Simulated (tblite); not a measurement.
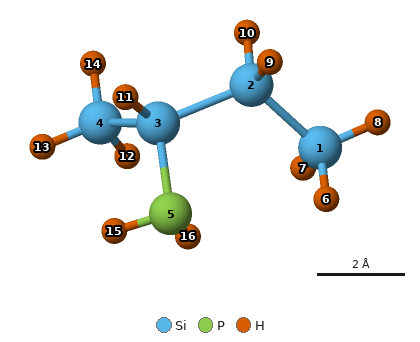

**Figure 1.** The input geometry (ball-and-stick view, seen at a tilt; atoms are numbered from 1 in the order of the input). Bond lengths as drawn: H–P 1.38 Å, H–Si 1.46 to 1.48 Å, P–Si 2.25 Å and Si–Si 2.32 to 2.34 Å.

Run report: Si₄PH₁₁, molecular dynamics (part 1 of 3)

Si₄PH₁₁, computed with GFN2-xTB Langevin dynamics, gas phase (tblite 0.8.0).

### Input
```
{"job": {"kind": "md", "xc": "GFN2-xTB", "basis": "xTB", "temperature": 300, "steps": 2000, "every": 50}, "charge": 0, "multiplicity": 1}
Si    -2.768115    -0.234001    -0.219823
Si    -1.110685    -0.158776     1.400848
Si     0.997414     0.495252     0.612840
Si     2.367546    -1.114836    -0.385875
P      0.581349     2.211904    -0.788443
H     -2.991269     1.080488    -0.823057
H     -2.379969    -1.139075    -1.307906
H     -4.064009    -0.705084     0.270813
H     -1.527462     0.685408     2.531604
H     -0.924554    -1.479684     2.026670
H      1.769697     1.188123     1.667504
H      1.717831    -1.680546    -1.574049
H      3.673931    -0.620560    -0.833447
H      2.619922    -2.223053     0.536342
H      1.862974     2.290377    -1.289521
H      0.167801     1.413007    -1.835911
```

The first line tells a small driver script what to run in tblite; the rest is the geometry in Å.

Run as:
```bash
OMP_NUM_THREADS=1 python <driver script> task.json out
```

### Output
```
t/fs     T/K      E/eV
    0.0   244.0   -408.21209
   25.0   136.6   -407.98302
   50.0   183.9   -407.95430
   75.0   203.7   -407.83416
  100.0   296.5   -407.92561
  125.0   243.4   -407.71608
  150.0   341.7   -407.87231
  175.0   329.0   -407.74219
  200.0   285.5   -407.81284
  225.0   288.1   -407.87953
  250.0   302.1   -407.77672
  275.0   223.1   -407.65206
  300.0   290.3   -407.82339
  325.0   314.3   -407.81926
  350.0   282.6   -407.83841
  375.0   217.8   -407.75579
  400.0   238.5   -407.75833
  425.0   292.0   -407.67304
  450.0   405.1   -407.75781
  475.0   223.2   -407.64636
  500.0   357.4   -407.87001
  525.0   262.3   -407.57779
  550.0   324.0   -407.55836
  575.0   375.4   -407.70526
  600.0   253.0   -407.63626
  625.0   302.1   -407.75870
  650.0   334.4   -407.57092
  675.0   329.1   -407.56387
  700.0   340.8   -407.54082
  725.0   341.2   -407.45957
  750.0   251.3   -407.31840
  775.0   352.1   -407.47251
  800.0   351.3   -407.46641
  825.0   389.7   -407.57369
  850.0   289.2   -407.55219
  875.0   320.1   -407.60039
  900.0   364.5   -407.55649
  925.0   397.0   -407.54623
  950.0   296.5   -407.49511
  975.0   336.1   -407.47444
 1000.0   300.0   -407.62488
```

### Trajectory as extended XYZ (Å, eV, eV/Å), 41 frames, from step=0 to step=40
```
16
Properties=species:S:1:pos:R:3:forces:R:3 step=0 time_fs=0.0 energy=-408.21209 temperature=244.0
Si   -2.7681   -0.2340   -0.2198    0.0039   0.0015  -0.0045
Si   -1.1107   -0.1588    1.4008    0.0010  -0.0039   0.0025
Si    0.9974    0.4953    0.6128    0.0017   0.0010   0.0042
Si    2.3675   -1.1148   -0.3859   -0.0042  -0.0015  -0.0002
P     0.5813    2.2119   -0.7884   -0.0054   0.0002  -0.0047
H    -2.9913    1.0805   -0.8231    0.0023   0.0016   0.0004
H    -2.3800   -1.1391   -1.3079   -0.0047   0.0006   0.0040
H    -4.0640   -0.7051    0.2708   -0.0013  -0.0007  -0.0011
H    -1.5275    0.6854    2.5316    0.0027   0.0003  -0.0022
H    -0.9246   -1.4797    2.0267    0.0038   0.0026  -0.0029
H     1.7697    1.1881    1.6675   -0.0036  -0.0019  -0.0008
H     1.7178   -1.6805   -1.5740    0.0051  -0.0014  -0.0001
H     3.6739   -0.6206   -0.8334   -0.0014  -0.0002   0.0011
H     2.6199   -2.2231    0.5363   -0.0011   0.0045  -0.0018
H     1.8630    2.2904   -1.2895   -0.0013  -0.0045   0.0003
H     0.1678    1.4130   -1.8359    0.0025   0.0019   0.0056
16
Properties=species:S:1:pos:R:3:forces:R:3 step=1 time_fs=25.0 energy=-407.98302 temperature=136.6
Si   -2.7583   -0.2700   -0.2116   -0.7885   0.7048  -0.2556
Si   -1.1209   -0.1597    1.3524    0.2628   0.6279   1.0783
Si    1.0108    0.4732    0.6153    0.0210   0.2293   0.7664
Si    2.3080   -1.1494   -0.3865   -0.4523  -0.2606   0.3831
P     0.6255    2.1713   -0.7714    0.9131   0.3278  -1.1005
H    -3.0596    1.0179   -0.8903    0.2164  -0.2736   0.1289
H    -2.5306   -1.2231   -1.2749    0.0560  -0.2944  -0.2215
H    -4.0253   -0.5713    0.4564   -0.0691  -0.1773  -0.0710
H    -1.5397    0.8365    2.4469    0.1997  -0.5934  -0.5960
H    -1.0514   -1.4363    2.0947    0.0754   0.0836  -0.0486
H     1.6868    1.2653    1.7134   -0.1372  -0.3684  -0.3333
H     1.5330   -1.5626   -1.5530    0.0678  -0.2078  -0.1480
H     3.5509   -0.5899   -0.8022    0.7643   0.1973  -0.3525
H     2.5991   -2.2957    0.4827   -0.0770   0.0494  -0.1209
H     1.9152    2.2236   -1.4342   -0.8720  -0.0041   0.7252
H     0.1665    1.4233   -1.8454   -0.1805  -0.0404   0.1660
16
Properties=species:S:1:pos:R:3:forces:R:3 step=2 time_fs=50.0 energy=-407.95430 temperature=183.9
Si   -2.8645   -0.2330   -0.1963   -0.3151  -0.1602  -0.5524
Si   -1.1766   -0.1578    1.3898    0.2800  -0.7520  -0.8201
Si    0.9631    0.4358    0.7149    0.1161   0.2515  -1.0798
Si    2.2611   -1.2082   -0.3764   -0.0909   0.4711  -0.8671
P     0.6226    2.1757   -0.7866    0.2729  -0.7280   0.1346
H    -2.9213    1.1379   -0.7949   -0.1911  -0.4719   0.2426
H    -2.5028   -1.1355   -1.3286   -0.0117   0.2311   0.3123
H    -4.2221   -0.7557    0.2065    0.6291   0.4311  -0.0757
H    -1.5915    0.6388    2.4744   -0.4030   0.8079   1.0834
H    -0.8414   -1.4327    2.0266   -0.1758  -0.2812   0.0942
H     1.8726    0.9541    1.7353    0.0651   0.2689   0.2173
H     1.6258   -1.8530   -1.5569   -0.0278   0.1560   0.3310
H     3.5541   -0.7824   -0.9605   -0.1719   0.0826   0.1743
H     2.5889   -2.2406    0.5495    0.1546  -0.6397   0.5283
H     1.7645    1.9079   -1.5179    0.1305   0.2188   0.1989
H    -0.0384    1.3202   -1.6503   -0.2608   0.1142   0.0781
16
Properties=species:S:1:pos:R:3:forces:R:3 step=3 time_fs=75.0 energy=-407.83416 temperature=203.7
Si   -2.9355   -0.1332   -0.1891    0.3714  -1.0162   0.4908
Si   -1.2890   -0.1800    1.4815   -0.1950   0.1346   0.5060
Si    0.9098    0.4547    0.6411    0.2215  -0.6009   0.9330
Si    2.2391   -1.3188   -0.3452    0.5772   0.9871   0.8398
P     0.6266    2.1544   -0.7490   -1.1032   0.0952  -0.6407
H    -3.2801    1.1521   -0.6681   -0.0675   0.9842  -0.4491
H    -2.5927   -1.0294   -1.3029    0.1540   0.1619  -0.0615
H    -4.2187   -0.6822    0.2101   -0.2594  -0.1253   0.2405
H    -1.7854    0.6693    2.6871    0.4186  -0.5363  -0.8053
H    -1.3247   -1.5879    2.0638    0.2102   0.6759  -0.2539
H     1.7051    1.2461    1.7113   -0.3856  -0.5675  -0.5034
H     1.4967   -2.0112   -1.3373   -0.5778  -0.5105  -0.6523
H     3.4242   -0.7741   -1.0858   -0.3171  -0.2316   0.3636
H     2.6520   -2.2982    0.6884   -0.0302   0.2814  -0.2743
H     1.6239    1.8053   -1.5829    0.8039  -0.0403  -0.3281
H    -0.2540    1.5070   -1.6546    0.1791   0.3083   0.5950
16
Properties=species:S:1:pos:R:3:forces:R:3 step=4 time_fs=100.0 energy=-407.92561 temperature=296.5
Si   -2.9787   -0.0145   -0.1532    0.2276   1.1414   0.5797
Si   -1.3055   -0.1817    1.4516   -0.0640   1.1929  -0.7658
Si    0.8165    0.3268    0.6220   -0.3769   0.5262  -0.7250
Si    2.1586   -1.3319   -0.2621   -0.8880  -1.1078   0.7767
P     0.5801    2.2182   -0.6955   -0.1650  -0.9167  -0.0579
H    -3.1998    1.4359   -0.4752    0.0904  -0.5724   0.0533
H    -2.5673   -0.6823   -1.3522    0.0608  -0.3290  -0.5352
H    -4.2364   -0.4953    0.3509   -0.4399  -0.2667   0.0287
H    -1.5051    0.6417    2.6403   -0.1478   0.0933   0.1222
H    -1.0589   -1.4632    1.9674    0.0283  -1.4501   0.5934
H     1.5805    0.8435    1.7221    0.4823   0.3946   0.6114
H     1.3468   -2.3024   -1.0330    0.1027   0.2217  -0.0340
H     3.3001   -1.0120   -1.0177    0.9824   0.4308  -0.8256
H     2.7038   -2.1965    0.8152   -0.1371   0.2372  -0.0878
H     1.4512    1.7746   -1.6862   -0.0992   0.1081   0.1359
H    -0.5182    1.6480   -1.3673    0.3434   0.2965   0.1301
16
Properties=species:S:1:pos:R:3:forces:R:3 step=5 time_fs=125.0 energy=-407.71608 temperature=243.4
Si   -3.0231    0.0712   -0.0966   -0.8338   0.3658  -1.2152
Si   -1.2833   -0.2364    1.3760   -0.9422  -0.7668   1.2695
Si    0.7920    0.3503    0.6449    1.0416   0.1526   0.4951
Si    2.0389   -1.4363   -0.1825    0.1852   0.3467  -1.0415
P     0.5642    2.1758   -0.5837    1.4039   0.6915  -0.1308
H    -2.8755    1.5223   -0.5881   -0.3372  -0.7767   0.4293
H    -2.6515   -0.6470   -1.3633   -0.2020   0.0726   0.4002
H    -4.5417   -0.2568    0.0841    1.3465   0.3472   0.0091
H    -1.7305    0.4530    2.6172    0.1869   0.0239  -0.1374
H    -1.2279   -1.6561    1.9395    0.0359   0.5907  -0.4170
H     1.7029    0.9216    1.7670   -0.5703  -0.2731  -0.5525
H     1.3249   -2.4821   -0.9528    0.1016   0.2274   0.2214
H     3.1725   -1.0058   -1.0782   -0.4310  -0.2367   0.4157
H     2.5379   -1.9658    1.0509    0.3603  -0.4764   0.3946
H     1.5634    1.8545   -1.5486   -0.6947   0.1539   0.5223
H    -0.4555    1.7842   -1.3531   -0.6506  -0.4427  -0.6630
16
Properties=species:S:1:pos:R:3:forces:R:3 step=6 time_fs=150.0 energy=-407.87231 temperature=341.7
Si   -3.0081    0.1533   -0.2054    0.0265  -0.7606   0.5115
Si   -1.3897   -0.3019    1.4091    0.7358   0.6582  -0.3925
Si    0.8633    0.3790    0.7589   -1.0100  -0.8964  -0.1808
Si    1.9447   -1.5683   -0.0674    0.5985   0.2010   0.1548
P     0.5364    2.1771   -0.5588    0.8436  -0.2096  -0.0898
H    -3.1698    1.4993   -0.6698    0.0968   0.4904  -0.2705
H    -2.9044   -0.8128   -1.3144    0.1214   0.2479  -0.0022
H    -4.2709   -0.1946    0.4208   -0.3723  -0.0161   0.0675
H    -1.5318    0.2100    2.7827   -0.2316  -0.0390  -0.1158
H    -1.3962   -1.7479    1.5611    0.0556  -0.3272   0.1293
H     1.4804    0.9770    1.9131    0.4531   0.2356   0.4911
H     1.0149   -2.3987   -0.8339   -0.0900  -0.0448   0.0878
H     3.0102   -1.2383   -1.0369   -0.0750  -0.0141   0.0748
H     2.6457   -2.4301    0.9444   -0.4309   0.3920  -0.3441
H     1.6979    1.9396   -1.3665   -0.9175   0.0586   0.2757
H    -0.3693    1.4698   -1.3240    0.1959   0.0241  -0.3968
16
Properties=species:S:1:pos:R:3:forces:R:3 step=7 time_fs=175.0 energy=-407.74219 temperature=329.0
Si   -2.9971    0.1799   -0.2455    0.4405   1.3324   0.5999
Si   -1.3762   -0.2782    1.4278   -0.4934  -0.3389  -0.4640
Si    0.8562    0.2885    0.9122    0.0219   0.8767  -0.4755
Si    1.9024   -1.6332    0.0079   -0.9432   0.4581   0.4251
P     0.5385    2.1588   -0.5910   -0.2628  -0.7379   0.9577
H    -2.7984    1.5361   -0.8880   -0.0984  -0.5393   0.4141
H    -2.9359   -0.6638   -1.3997   -0.1615  -0.6024  -0.3768
H    -4.3028    0.2518    0.4402    0.0916  -0.1544  -0.3362
H    -2.0684    0.1427    2.6735    0.3680  -0.0841  -0.0705
H    -1.3782   -1.7906    1.4775    0.0948   0.4696   0.1985
H     1.7438    0.9605    1.9371   -0.3777  -0.2076  -0.2928
H     0.7632   -2.2484   -0.6706   -0.0122  -0.2108  -0.1571
H     2.9022   -1.3811   -0.9762    0.6431   0.0505  -0.4660
H     2.3460   -2.5867    1.0083    0.1755  -0.0630   0.1124
H     1.8235    2.2198   -1.0748    0.0562  -0.2534  -0.2546
H    -0.0320    1.4756   -1.6692    0.4575   0.0044   0.1858
16
Properties=species:S:1:pos:R:3:forces:R:3 step=8 time_fs=200.0 energy=-407.81284 temperature=285.5
Si   -2.9898    0.2073   -0.2638   -0.4456   0.8278  -0.0511
Si   -1.4469   -0.2960    1.4352    0.0488   0.4416   0.0167
Si    0.7715    0.2851    0.8975   -0.4039  -0.7559  -0.8650
Si    1.8514   -1.6853    0.0298   -0.3083   0.7771  -1.2139
P     0.5464    2.0709   -0.4861   -0.7803  -0.8508  -0.4236
H    -2.4944    1.5257   -0.8924   -0.2784  -0.9859   0.2972
H    -3.0371   -0.9503   -1.1520    0.2234  -0.0296  -0.2642
H    -4.4901    0.4347   -0.1161    0.8187  -0.0280   0.2398
H    -1.7016    0.4112    2.6957   -0.2144   0.0554   0.0760
H    -1.3040   -1.6702    1.9234   -0.1568  -0.1953  -0.0881
H     1.6343    0.8688    1.8872    0.3761   0.2640   0.6575
H     0.8112   -2.4874   -0.7060    0.4059   0.3186   0.2498
H     2.9756   -1.4456   -0.9514   -0.5276  -0.0772   0.3830
H     2.4116   -2.5580    1.0042    0.2704  -0.4516   0.6560
H     1.8653    2.2382   -0.5211    1.1480   0.3208  -0.0453
H     0.6175    1.2662   -1.6389   -0.1760   0.3691   0.3754
16
Properties=species:S:1:pos:R:3:forces:R:3 step=9 time_fs=225.0 energy=-407.87953 temperature=288.1
Si   -2.9373    0.2169   -0.2489   -0.9015  -1.6938   0.9548
Si   -1.5219   -0.2807    1.4833    0.1276  -0.3970   0.3584
Si    0.7219    0.2161    0.8865   -0.2259  -0.6695   0.8446
Si    1.7761   -1.6817   -0.0021    0.3151  -0.0021   0.2231
P     0.5690    2.0367   -0.3652    1.2022   0.5239  -0.8125
H    -2.4151    1.2121   -1.0483    0.6804   1.7040  -1.1809
H    -2.9967   -0.9433   -1.1685   -0.2056   0.1306   0.1982
H    -4.2676    0.5707    0.2650    0.0563  -0.0353  -0.2650
H    -1.9653    0.3553    2.7550    0.1436  -0.1261  -0.2546
H    -1.6624   -1.7509    1.7926    0.1588   0.5348  -0.0532
H     1.2920    0.6851    2.1881    0.1283  -0.0080  -0.3499
H     0.8000   -2.5452   -0.6498   -0.2164  -0.0542  -0.1266
H     2.7788   -1.3983   -1.0506   -0.0269  -0.0678   0.2371
H     2.3332   -2.5355    1.0801   -0.0013   0.3290  -0.3205
H     1.9545    2.3766   -0.4889   -0.7864  -0.1110   0.4911
H     0.7583    1.3721   -1.5704   -0.4481  -0.0573   0.0559
16
Properties=species:S:1:pos:R:3:forces:R:3 step=10 time_fs=250.0 energy=-407.77672 temperature=302.1
Si   -2.9374    0.2467   -0.2467    0.1346   1.0949  -0.7258
Si   -1.5680   -0.2899    1.5592   -0.3926   0.1061   0.3630
Si    0.6395    0.1156    0.9276   -0.5826   1.4174   0.3467
Si    1.6284   -1.6479   -0.0378    0.4671  -0.4916   0.4406
P     0.5556    2.0667   -0.2704    0.7803  -0.3623   0.2123
H    -2.4446    1.4961   -1.0709   -0.2664  -1.0425   0.7475
H    -3.2893   -0.7099   -1.3001    0.2225  -0.1697   0.0620
H    -4.2494    0.6311    0.2455   -0.2451   0.1320   0.1136
H    -2.0707    0.4962    2.7747    0.3112  -0.5415  -0.6169
H    -1.7035   -1.7482    1.8893    0.0327   0.4516   0.0364
H     1.5244    0.6113    1.9960   -0.0303  -0.0175   0.1889
H     0.5455   -2.4257   -0.5711   -0.2183  -0.4968  -0.3624
H     2.7080   -1.4207   -0.9410    0.4452   0.0671  -0.7103
H     2.2719   -2.3223    1.0875   -0.0381  -0.3062   0.0152
H     1.9569    2.0925   -0.2043   -0.4499   0.2774  -0.0361
H     0.6454    1.5211   -1.5320   -0.1706  -0.1184  -0.0747
16
Properties=species:S:1:pos:R:3:forces:R:3 step=11 time_fs=275.0 energy=-407.65206 temperature=223.1
Si   -2.9783    0.3179   -0.2074   -0.4106  -0.5769   0.5233
Si   -1.6119   -0.3945    1.6256    0.1889   0.7534  -1.1776
Si    0.5914    0.1855    1.0433    0.0809  -1.3153  -0.3995
Si    1.5721   -1.6871   -0.0880    0.5730  -0.3358  -1.1921
P     0.5845    2.0384   -0.1615   -0.6326   0.7271   0.1535
H    -2.3501    1.4475   -0.8777    0.1784   0.0070  -0.0858
H    -2.9783   -0.9127   -1.0381   -0.1344   0.3738  -0.0543
H    -4.3958    0.7891    0.0053    0.6149  -0.3658   0.0283
H    -1.8338    0.4145    2.7692   -0.4221   0.6248   0.9673
H    -1.4663   -1.6935    2.2405   -0.1722  -0.5429  -0.0538
H     1.5549    0.5521    2.0723    0.1679   0.0916   0.3696
H     0.7261   -2.6087   -0.9938    0.2864   0.7254   0.6818
H     2.6297   -1.2447   -1.1554   -0.6946  -0.3049   0.9067
H     2.2281   -2.6877    0.8043   -0.1620   0.4315  -0.2170
H     1.9101    2.1436   -0.3449    0.8102   0.0612   0.1225
H     0.4871    1.4479   -1.3679   -0.2722  -0.3541  -0.5729
16
Properties=species:S:1:pos:R:3:forces:R:3 step=12 time_fs=300.0 energy=-407.82339 temperature=290.3
Si   -3.0151    0.2958   -0.0990    0.0500  -0.7000  -0.2176
Si   -1.6836   -0.3678    1.6561   -0.3930  -0.0717   0.7488
Si    0.6078    0.0817    1.1202   -0.4237   0.6889   0.5386
Si    1.5138   -1.6260   -0.1432    0.0949  -0.5594   1.3675
P     0.6364    2.0458   -0.0878   -0.4519  -0.6570   0.2182
H    -2.3462    1.3180   -0.8501    0.1678   0.5817  -0.2900
H    -3.3202   -0.7247   -1.1288    0.0731   0.0586   0.2294
H    -4.2956    0.7132    0.3883   -0.5673   0.3275   0.0747
H    -2.3421    0.1849    2.9850    0.6969  -0.4357  -0.9933
H    -1.9598   -1.8449    1.7533    0.3131   0.4300   0.1607
H     1.2991    0.5566    2.3494    0.0370  -0.1644  -0.1383
H     0.3582   -1.9833   -0.8925   -0.6990  -0.4296  -0.6765
H     2.5700   -1.3373   -1.0466    0.7539   0.1846  -0.5516
H     1.8864   -2.8087    0.7038   -0.0807   0.4985  -0.3637
H     2.0033    2.0287   -0.1653    0.2406  -0.0193  -0.1948
H     0.4504    1.3359   -1.2729    0.1885   0.2674   0.0877
```

Timing: the tblite run behind this (16 atoms in its input) took 61 s on one thread of Intel Xeon at 2.5 GHz, with a peak memory of 0.18 GiB. The host was shared with other jobs, which can slow a run.
